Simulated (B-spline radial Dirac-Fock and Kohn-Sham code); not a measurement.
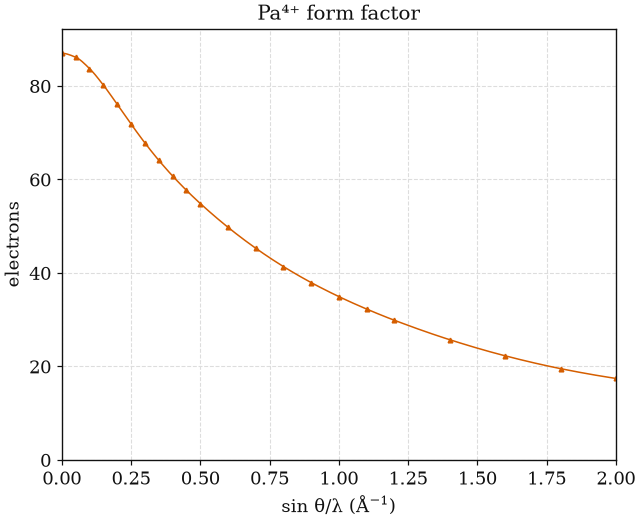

The X-ray form factor f against sin θ/λ. It refers to the ion Pa⁴⁺ ([Rn] 5f1), inside a Watson sphere of charge −4 and radius 2.7 Å that stands in for a crystal. Computed with a B-spline radial code: the spherical Dirac–Fock density (average of configuration).

> How many electrons does the species have?

87, the value of f at zero angle.

> Where has f fallen to half its forward value?

Near sin θ/λ = 0.75 Å⁻¹.

> What is f at sin θ/λ = 1.00 Å⁻¹?

34.9 electrons.
